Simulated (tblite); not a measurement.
**C4H9BOSi: geometry relaxation (part 1 of 2)**

C4H9BOSi, SMILES COCBC#C[SiH3], computed with GFN2-xTB geometry optimisation, gas phase (tblite 0.8.0).

It belongs to a series of runs on one base structure; here: H on B replaced by CH2OCH3.

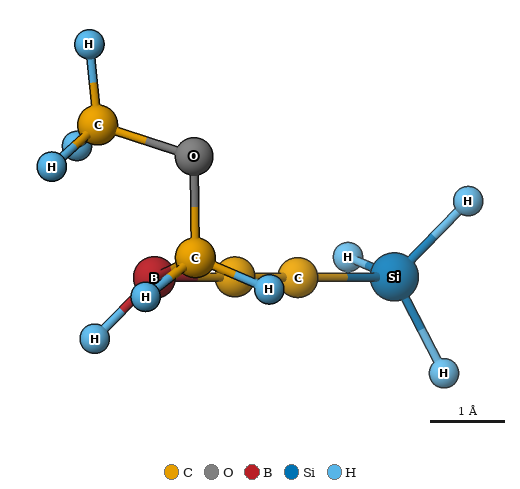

**Figure 1.** The starting structure (ball-and-stick view, seen at a tilt). Bond lengths as drawn: B–C 1.55 to 1.61 Å, B–H 1.17 Å, C–C 1.20 Å, C–H 1.10 to 1.13 Å, C–O 1.39 Å, C–Si 1.83 Å and H–Si 1.46 to 1.48 Å.

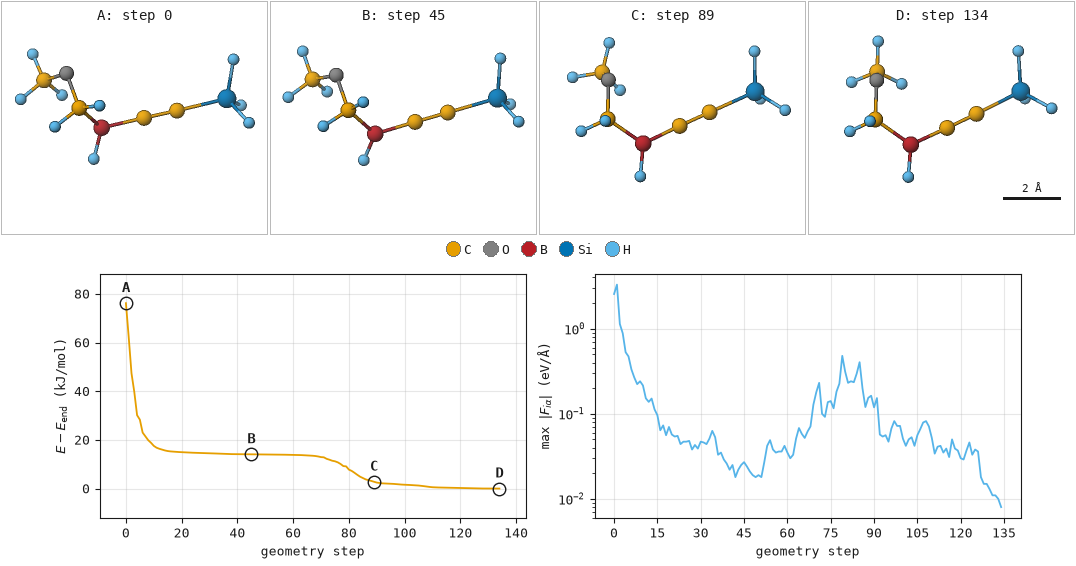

**Figure 2.** Frames of the relaxation (ball-and-stick view, seen at a tilt) above the curves, on which the letters mark them (steps are counted from 0).

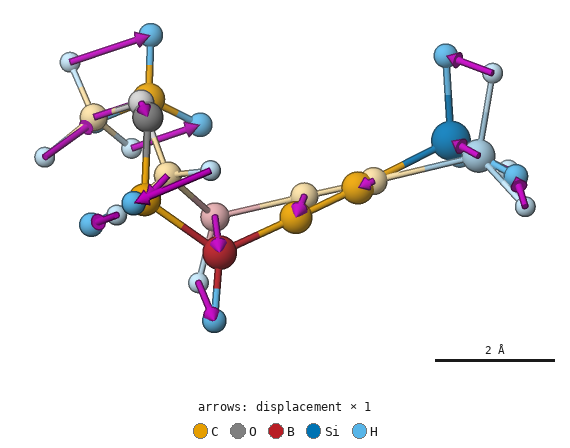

**Figure 3.** Start (faint) and end (solid) with the displacements as pink arrows, at true length (ball-and-stick view, seen at a tilt). The two geometries are laid on each other by the best rigid fit. The atom that moves furthest after the best rigid fit is H8 (1.47 Å). Largest moves by element: H 1.47 Å, B 1.07 Å, C 0.98 Å, Si 0.66 Å, O 0.33 Å. Among the contacts that change: B4–C5 1.553 → 1.496 Å, O2–C3 1.393 → 1.424 Å, C3–H12 1.133 → 1.105 Å, C1–H10 1.124 → 1.100 Å. Among the angles that change: O2–C3–B4 107.3° → 119.1°, O2–C3–H11 113.5° → 104.2°, C3–B4–C5 114.1° → 121.9°. The energy falls by 76.2 kJ/mol in 134 geometry steps. Largest force component: 2.6 eV/Å at the start, 0.008 eV/Å at the end. (Atoms are counted from 1 in the order of the input.)

These pictures come from the run below.

## The input
```
{"job": {"kind": "relax", "xc": "GFN2-xTB", "basis": "xTB"}, "charge": 0, "multiplicity": 1}
C     -2.842800     0.587300     0.312000
O     -2.083600    -0.573200     0.426300
C     -1.369700    -0.720300    -0.760400
B     -0.469100     0.597600    -0.942800
C      0.932900     0.503900    -0.281000
C      2.023100     0.418800     0.216900
Si     3.668800     0.274100     0.999600
H     -3.443000     0.796000     1.224200
H     -2.122200     1.404000     0.140600
H     -3.501200     0.456100    -0.588900
H     -0.660000    -1.554800    -0.742900
H     -2.064800    -0.801100    -1.651300
H     -0.510400     1.092100    -1.998100
H      4.645700    -0.405700     0.120000
H      3.612100    -0.430600     2.279300
H      4.176600     1.632200     1.235300
```

The first line tells a small driver script what to run in tblite; the rest is the geometry in Å.

Launched with:
```bash
OMP_NUM_THREADS=1 python <driver script> task.json out
```

## Output
```
step      E/eV     max force
  0    -545.94476    2.743
  1    -546.08964    3.611
  2    -546.24337    1.266
  3    -546.32277    1.007
  4    -546.42173    0.603
  5    -546.44078    0.525
  6    -546.49596    0.397
  7    -546.51220    0.352
  8    -546.52826    0.299
  9    -546.53934    0.294
 10    -546.55243    0.229
 11    -546.56033    0.180
 12    -546.56488    0.145
 13    -546.56833    0.156
 14    -546.57194    0.129
 15    -546.57450    0.123
 16    -546.57602    0.077
 17    -546.57703    0.075
 18    -546.57792    0.063
 19    -546.57869    0.080
 20    -546.57936    0.064
 21    -546.57999    0.066
 22    -546.58062    0.058
 23    -546.58118    0.056
 24    -546.58161    0.052
 25    -546.58196    0.049
 26    -546.58231    0.051
 27    -546.58268    0.054
 28    -546.58305    0.060
 29    -546.58343    0.049
 30    -546.58386    0.051
 31    -546.58434    0.051
 32    -546.58482    0.061
 33    -546.58530    0.053
 34    -546.58584    0.068
 35    -546.58645    0.062
 36    -546.58698    0.046
 37    -546.58731    0.040
 38    -546.58751    0.033
 39    -546.58770    0.035
 40    -546.58788    0.028
 41    -546.58801    0.028
 42    -546.58809    0.019
 43    -546.58817    0.023
 44    -546.58827    0.028
 45    -546.58840    0.030
 46    -546.58851    0.025
 47    -546.58860    0.022
 48    -546.58867    0.020
 49    -546.58875    0.022
 50    -546.58882    0.022
 51    -546.58890    0.019
 52    -546.58899    0.030
 53    -546.58914    0.043
 54    -546.58935    0.050
 55    -546.58963    0.044
 56    -546.58988    0.036
 57    -546.59009    0.038
 58    -546.59031    0.037
 59    -546.59057    0.044
 60    -546.59082    0.048
 61    -546.59106    0.041
 62    -546.59133    0.036
 63    -546.59174    0.062
 64    -546.59236    0.076
 65    -546.59312    0.062
 66    -546.59378    0.063
 67    -546.59448    0.080
 68    -546.59566    0.094
 69    -546.59761    0.150
 70    -546.60028    0.195
 71    -546.60109    0.289
 72    -546.60756    0.138
 73    -546.61128    0.105
 74    -546.61568    0.175
 75    -546.61807    0.183
 76    -546.62251    0.140
 77    -546.62944    0.260
 78    -546.63855    0.295
 79    -546.63960    0.564
 80    -546.65359    0.340
 81    -546.65906    0.312
 82    -546.66704    0.267
 83    -546.67562    0.272
 84    -546.68357    0.409
 85    -546.68939    0.408
 86    -546.69506    0.266
 87    -546.69826    0.140
 88    -546.70164    0.199
 89    -546.70524    0.201
 90    -546.70877    0.137
 91    -546.71051    0.183
 92    -546.71202    0.067
 93    -546.71256    0.056
 94    -546.71296    0.057
 95    -546.71359    0.058
 96    -546.71430    0.073
 97    -546.71535    0.107
 98    -546.71641    0.079
 99    -546.71729    0.077
100    -546.71775    0.059
101    -546.71832    0.053
102    -546.71904    0.053
103    -546.71971    0.054
104    -546.72039    0.055
105    -546.72131    0.060
106    -546.72257    0.076
107    -546.72412    0.093
108    -546.72579    0.094
109    -546.72735    0.072
110    -546.72852    0.052
111    -546.72919    0.042
112    -546.72957    0.047
113    -546.72986    0.057
114    -546.73018    0.054
115    -546.73055    0.047
116    -546.73083    0.034
117    -546.73103    0.053
118    -546.73122    0.039
119    -546.73157    0.044
120    -546.73185    0.043
121    -546.73223    0.037
122    -546.73256    0.040
123    -546.73296    0.047
124    -546.73333    0.041
125    -546.73362    0.041
126    -546.73380    0.037
127    -546.73391    0.018
128    -546.73396    0.019
129    -546.73402    0.016
130    -546.73408    0.015
131    -546.73413    0.014
132    -546.73416    0.011
133    -546.73418    0.011
134    -546.73419    0.009
```

## Trajectory as extended XYZ (Å, eV, eV/Å), 30 of the 135 frames kept, from step=0 to step=134
```
16
Properties=species:S:1:pos:R:3:forces:R:3 step=0 energy=-545.94476
C    -2.8428    0.5873    0.3120   -0.4780   0.0230  -0.1150
O    -2.0836   -0.5732    0.4263   -0.7990  -1.0830   1.0420
C    -1.3697   -0.7203   -0.7604    0.3580   0.8650  -1.0340
B    -0.4691    0.5976   -0.9428    2.3930  -0.9180  -0.8040
C     0.9329    0.5039   -0.2810   -2.5580   0.6710  -0.7280
C     2.0231    0.4188    0.2169    0.8340  -0.1320   0.4110
Si    3.6688    0.2741    0.9996    0.8970   0.0110   0.1010
H    -3.4430    0.7960    1.2242    0.4330  -0.3870  -0.5690
H    -2.1222    1.4040    0.1406   -0.2900   0.3910  -0.0850
H    -3.5012    0.4561   -0.5889    0.1450   0.5300   0.6290
H    -0.6600   -1.5548   -0.7429   -0.6200  -0.2630   0.2630
H    -2.0648   -0.8011   -1.6513    0.3410  -0.3970   0.7380
H    -0.5104    1.0921   -1.9981   -0.1580   0.6800   0.0830
H     4.6457   -0.4057    0.1200   -0.2850   0.0410   0.0470
H     3.6121   -0.4306    2.2793   -0.1350  -0.0680   0.0240
H     4.1766    1.6322    1.2353   -0.0790   0.0360  -0.0030
16
Properties=species:S:1:pos:R:3:forces:R:3 step=5 energy=-546.44078
C    -2.8418    0.5784    0.3140   -0.2690   0.1740  -0.0370
O    -2.1164   -0.6098    0.4179    0.2120   0.2530   0.1300
C    -1.3463   -0.7000   -0.7649    0.0740  -0.2260  -0.4100
B    -0.3333    0.5013   -1.0705    0.1050   0.0670   0.0950
C     0.9181    0.5608   -0.2530    0.0790  -0.0230  -0.2740
C     2.0266    0.4152    0.2281   -0.0330   0.0730   0.0880
Si    3.6966    0.2820    1.0062    0.1420   0.0240   0.1250
H    -3.4263    0.7580    1.2078   -0.0260  -0.1770   0.2400
H    -2.1678    1.4270    0.1431    0.0130   0.1090   0.1070
H    -3.5151    0.5141   -0.5490   -0.1910   0.1200  -0.0510
H    -0.7331   -1.5929   -0.7119   -0.0040  -0.4720   0.2290
H    -2.0463   -0.8379   -1.6013   -0.0610  -0.0690  -0.1740
H    -0.5173    1.1835   -2.0025    0.1200   0.1200   0.0020
H     4.6257   -0.4131    0.1084   -0.1130  -0.0080  -0.0380
H     3.5965   -0.4383    2.2795   -0.0460  -0.0040  -0.0380
H     4.1726    1.6482    1.2368   -0.0020   0.0380   0.0070
16
Properties=species:S:1:pos:R:3:forces:R:3 step=9 energy=-546.53934
C    -2.8637    0.6046    0.3137    0.1160  -0.0290  -0.0290
O    -2.0754   -0.5543    0.3935   -0.0790  -0.0660  -0.0100
C    -1.3206   -0.7422   -0.8062   -0.0560   0.0960  -0.0400
B    -0.2954    0.4795   -1.1104   -0.0460  -0.1770  -0.0040
C     0.9561    0.5616   -0.3000    0.0670  -0.1810  -0.0570
C     2.0320    0.4341    0.2558    0.0530   0.0510  -0.0240
Si    3.7127    0.2953    1.0229   -0.1470   0.0300   0.0260
H    -3.4236    0.7033    1.2462    0.1040  -0.0780  -0.1110
H    -2.2012    1.4660    0.1736   -0.1590   0.2410   0.0570
H    -3.5633    0.5581   -0.5384    0.0640  -0.0150   0.1510
H    -0.7797   -1.6894   -0.6575   -0.1470   0.2100  -0.0510
H    -2.0484   -0.8750   -1.6293    0.1950  -0.0960   0.0200
H    -0.4881    1.2319   -1.9906   -0.0160  -0.0280   0.0470
H     4.5935   -0.4178    0.0938   -0.0360   0.0120  -0.0180
H     3.5817   -0.4457    2.2795    0.0220   0.0210   0.0040
H     4.1760    1.6664    1.2420    0.0640   0.0100   0.0400
16
Properties=species:S:1:pos:R:3:forces:R:3 step=14 energy=-546.57194
C    -2.8564    0.6215    0.3163   -0.0470   0.0120   0.0510
O    -2.0692   -0.5346    0.3763    0.0410   0.0790  -0.0930
C    -1.3228   -0.7458   -0.8239    0.0270   0.0190   0.0450
B    -0.2817    0.4439   -1.1304    0.0130   0.0300  -0.0540
C     0.9801    0.5067   -0.3376   -0.0200  -0.0820  -0.0180
C     2.0417    0.4534    0.2539   -0.0220  -0.0290  -0.0700
Si    3.7043    0.3097    1.0371    0.0950   0.0230  -0.0280
H    -3.4040    0.6648    1.2538   -0.0500   0.0430   0.0810
H    -2.2502    1.5312    0.2019   -0.0140  -0.0690   0.0260
H    -3.5722    0.5711   -0.5138   -0.0140   0.0200  -0.0450
H    -0.8120   -1.6936   -0.6463    0.1130  -0.0580  -0.0080
H    -2.0219   -0.9082   -1.6561   -0.1080   0.0250  -0.0480
H    -0.4828    1.2377   -1.9720   -0.0310  -0.0490   0.0150
H     4.5639   -0.4109    0.0894   -0.0290   0.0310   0.0210
H     3.5811   -0.4420    2.2832    0.0010  -0.0020   0.0750
H     4.1944    1.6715    1.2566    0.0460   0.0070   0.0490
16
Properties=species:S:1:pos:R:3:forces:R:3 step=18 energy=-546.57792
C    -2.8643    0.6267    0.3222    0.0100  -0.0240  -0.0210
O    -2.0644   -0.5228    0.3688    0.0030  -0.0370   0.0510
C    -1.3227   -0.7477   -0.8315   -0.0160  -0.0010  -0.0350
B    -0.2777    0.4347   -1.1411    0.0000  -0.0160  -0.0030
C     0.9845    0.4790   -0.3481    0.0330   0.0090  -0.0420
C     2.0480    0.4507    0.2422    0.0320  -0.0400  -0.0090
Si    3.7084    0.3163    1.0416   -0.0350   0.0010   0.0290
H    -3.4073    0.6635    1.2666   -0.0090  -0.0080  -0.0520
H    -2.2631    1.5382    0.2131    0.0060   0.0030   0.0180
H    -3.5754    0.5771   -0.5137   -0.0300   0.0230   0.0340
H    -0.8020   -1.6943   -0.6484   -0.0450   0.0380  -0.0230
H    -2.0284   -0.9098   -1.6641   -0.0050   0.0000   0.0560
H    -0.4898    1.2338   -1.9706   -0.0020   0.0140  -0.0230
H     4.5559   -0.4053    0.0897    0.0330  -0.0030  -0.0090
H     3.5825   -0.4369    2.2922    0.0030   0.0400  -0.0050
H     4.2082    1.6735    1.2698    0.0220   0.0010   0.0340
16
Properties=species:S:1:pos:R:3:forces:R:3 step=23 energy=-546.58118
C    -2.8658    0.6246    0.3237   -0.0120   0.0220   0.0300
O    -2.0622   -0.5226    0.3725   -0.0250   0.0250  -0.0380
C    -1.3275   -0.7452   -0.8343    0.0030   0.0100   0.0310
B    -0.2744    0.4293   -1.1514   -0.0030   0.0120  -0.0060
C     0.9978    0.4654   -0.3700    0.0120  -0.0020  -0.0300
C     2.0570    0.4353    0.2290   -0.0220   0.0060  -0.0210
Si    3.7100    0.3210    1.0466    0.0250  -0.0030  -0.0300
H    -3.4150    0.6593    1.2625   -0.0090  -0.0180   0.0440
H    -2.2668    1.5389    0.2242    0.0050  -0.0100  -0.0090
H    -3.5847    0.5848   -0.5062    0.0440  -0.0300  -0.0170
H    -0.8065   -1.6904   -0.6578   -0.0180  -0.0340   0.0020
H    -2.0417   -0.9090   -1.6564   -0.0130   0.0250  -0.0090
H    -0.4934    1.2336   -1.9761    0.0180  -0.0070   0.0010
H     4.5605   -0.3992    0.0926    0.0220   0.0100   0.0290
H     3.5832   -0.4218    2.3004   -0.0120  -0.0030   0.0230
H     4.2219    1.6723    1.2892   -0.0160  -0.0020   0.0000
16
Properties=species:S:1:pos:R:3:forces:R:3 step=28 energy=-546.58305
C    -2.8694    0.6265    0.3308    0.0130  -0.0290  -0.0130
O    -2.0662   -0.5207    0.3732    0.0390  -0.0140   0.0430
C    -1.3321   -0.7419   -0.8328   -0.0140  -0.0040  -0.0090
B    -0.2730    0.4269   -1.1585    0.0090  -0.0140  -0.0020
C     1.0089    0.4571   -0.3929   -0.0060  -0.0140   0.0160
C     2.0625    0.4281    0.2158    0.0340   0.0080  -0.0090
Si    3.7118    0.3219    1.0461   -0.0030  -0.0010   0.0150
H    -3.4206    0.6517    1.2704    0.0110   0.0150  -0.0230
H    -2.2683    1.5393    0.2304   -0.0150   0.0040   0.0290
H    -3.5784    0.5818   -0.5065   -0.0220   0.0160   0.0020
H    -0.8200   -1.6942   -0.6619   -0.0110   0.0090   0.0070
H    -2.0503   -0.8986   -1.6534   -0.0040   0.0260  -0.0240
H    -0.4904    1.2328   -1.9812   -0.0070  -0.0030  -0.0090
H     4.5755   -0.3944    0.1023    0.0200  -0.0010   0.0210
H     3.5791   -0.4114    2.3075   -0.0170  -0.0020  -0.0220
H     4.2233    1.6717    1.2995   -0.0290   0.0050  -0.0200
16
Properties=species:S:1:pos:R:3:forces:R:3 step=32 energy=-546.58482
C    -2.8698    0.6213    0.3368    0.0010   0.0430   0.0080
O    -2.0606   -0.5208    0.3807   -0.0100   0.0410  -0.0440
C    -1.3383   -0.7382   -0.8333    0.0170  -0.0010   0.0080
B    -0.2688    0.4199   -1.1668    0.0090   0.0050   0.0150
C     1.0188    0.4438   -0.4098    0.0070  -0.0040   0.0200
C     2.0748    0.4240    0.1958    0.0010  -0.0110  -0.0140
Si    3.7134    0.3222    1.0474    0.0240   0.0080  -0.0190
H    -3.4240    0.6487    1.2738   -0.0200  -0.0230  -0.0060
H    -2.2747    1.5385    0.2447    0.0210   0.0130   0.0040
H    -3.5740    0.5811   -0.5058   -0.0100  -0.0160   0.0330
H    -0.8380   -1.6960   -0.6653    0.0230  -0.0250  -0.0430
H    -2.0600   -0.8773   -1.6546   -0.0170  -0.0080   0.0230
H    -0.4887    1.2286   -1.9880    0.0040  -0.0230   0.0080
H     4.6000   -0.3905    0.1204   -0.0050   0.0040   0.0320
H     3.5682   -0.4040    2.3102   -0.0220  -0.0190  -0.0080
H     4.2141    1.6752    1.3024   -0.0240   0.0170  -0.0180
16
Properties=species:S:1:pos:R:3:forces:R:3 step=37 energy=-546.58731
C    -2.8698    0.6261    0.3468    0.0010  -0.0180   0.0040
O    -2.0517   -0.5100    0.3830    0.0120  -0.0190   0.0310
C    -1.3420   -0.7348   -0.8372   -0.0170   0.0000  -0.0040
B    -0.2586    0.4076   -1.1747   -0.0110  -0.0070  -0.0030
C     1.0348    0.4229   -0.4286   -0.0120   0.0090  -0.0040
C     2.0973    0.4142    0.1649    0.0010  -0.0260   0.0140
Si    3.7191    0.3262    1.0481   -0.0030   0.0040   0.0060
H    -3.4335    0.6346    1.2785    0.0210   0.0000   0.0230
H    -2.2801    1.5482    0.2682   -0.0230   0.0110  -0.0130
H    -3.5739    0.5796   -0.4945    0.0070   0.0350  -0.0180
H    -0.8599   -1.7057   -0.6847    0.0060   0.0180  -0.0190
H    -2.0771   -0.8518   -1.6497   -0.0060  -0.0240  -0.0070
H    -0.4827    1.2158   -1.9941    0.0200   0.0050  -0.0020
H     4.6369   -0.3864    0.1558    0.0150  -0.0070  -0.0010
H     3.5427   -0.3999    2.3077   -0.0090   0.0030  -0.0070
H     4.1910    1.6897    1.2991   -0.0040   0.0160   0.0000
16
Properties=species:S:1:pos:R:3:forces:R:3 step=42 energy=-546.58809
C    -2.8692    0.6255    0.3510    0.0050   0.0060   0.0000
O    -2.0482   -0.5091    0.3862   -0.0050   0.0000  -0.0180
C    -1.3458   -0.7338   -0.8386    0.0070   0.0010  -0.0160
B    -0.2582    0.4044   -1.1765    0.0020   0.0050  -0.0070
C     1.0367    0.4191   -0.4317   -0.0080  -0.0130   0.0070
C     2.1007    0.4047    0.1593   -0.0090  -0.0080   0.0040
Si    3.7209    0.3282    1.0476   -0.0140  -0.0030  -0.0020
H    -3.4309    0.6310    1.2843    0.0090   0.0020   0.0000
H    -2.2852    1.5512    0.2716    0.0120   0.0000   0.0100
H    -3.5712    0.5853   -0.4932   -0.0010  -0.0120   0.0140
H    -0.8624   -1.7051   -0.6950   -0.0010   0.0040   0.0110
H    -2.0844   -0.8505   -1.6484   -0.0040   0.0000   0.0070
H    -0.4758    1.2130   -1.9969    0.0080   0.0070  -0.0100
H     4.6497   -0.3859    0.1666    0.0030   0.0080   0.0030
H     3.5333   -0.3985    2.3054    0.0020   0.0110  -0.0010
H     4.1823    1.6967    1.2971   -0.0070  -0.0070  -0.0020
16
Properties=species:S:1:pos:R:3:forces:R:3 step=46 energy=-546.58851
C    -2.8670    0.6266    0.3544    0.0050  -0.0020   0.0030
O    -2.0455   -0.5073    0.3832    0.0120  -0.0050   0.0210
C    -1.3475   -0.7326   -0.8440   -0.0060   0.0040   0.0030
B    -0.2573    0.4034   -1.1815   -0.0040  -0.0150  -0.0170
C     1.0363    0.4102   -0.4344   -0.0150   0.0040  -0.0060
C     2.1004    0.3949    0.1558   -0.0010  -0.0020   0.0010
Si    3.7191    0.3290    1.0464   -0.0070  -0.0050   0.0100
H    -3.4253    0.6281    1.2893   -0.0040  -0.0030   0.0100
H    -2.2857    1.5540    0.2791    0.0240   0.0050  -0.0060
H    -3.5706    0.5864   -0.4876   -0.0150   0.0040   0.0010
H    -0.8657   -1.7047   -0.6983   -0.0020   0.0090  -0.0090
H    -2.0917   -0.8492   -1.6483    0.0130   0.0020  -0.0150
H    -0.4674    1.2136   -2.0027    0.0010  -0.0020   0.0000
H     4.6598   -0.3816    0.1766    0.0020   0.0010  -0.0100
H     3.5269   -0.3933    2.3049    0.0030  -0.0020   0.0190
H     4.1736    1.6991    1.2957   -0.0060   0.0080  -0.0030
16
Properties=species:S:1:pos:R:3:forces:R:3 step=51 energy=-546.58890
C    -2.8634    0.6276    0.3580    0.0030  -0.0030   0.0030
O    -2.0421   -0.5068    0.3834   -0.0080  -0.0110  -0.0130
C    -1.3498   -0.7312   -0.8472    0.0090  -0.0020  -0.0110
B    -0.2582    0.4013   -1.1876    0.0090   0.0080   0.0080
C     1.0318    0.4064   -0.4346    0.0170   0.0010  -0.0040
C     2.0959    0.3866    0.1561    0.0050   0.0020   0.0050
Si    3.7154    0.3276    1.0476   -0.0090   0.0010   0.0080
H    -3.4194    0.6274    1.2947    0.0130   0.0100   0.0050
H    -2.2786    1.5533    0.2805   -0.0080  -0.0040  -0.0020
H    -3.5721    0.5883   -0.4807    0.0110   0.0070   0.0090
H    -0.8654   -1.7021   -0.7033   -0.0050  -0.0080  -0.0070
H    -2.0935   -0.8492   -1.6520   -0.0050   0.0060   0.0110
H    -0.4611    1.2135   -2.0086   -0.0100  -0.0110  -0.0090
H     4.6639   -0.3775    0.1799   -0.0180   0.0030   0.0030
H     3.5251   -0.3903    2.3100    0.0070   0.0040  -0.0030
H     4.1641    1.7014    1.2923   -0.0130  -0.0040  -0.0030
```

Time and hardware: the GFN2-xTB geometry optimisation behind this (16 atoms in its input) needed 1.4 s on one thread of Arm Neoverse N1, with a peak memory of 0.18 GiB. The host was shared with other jobs, which can slow a run.
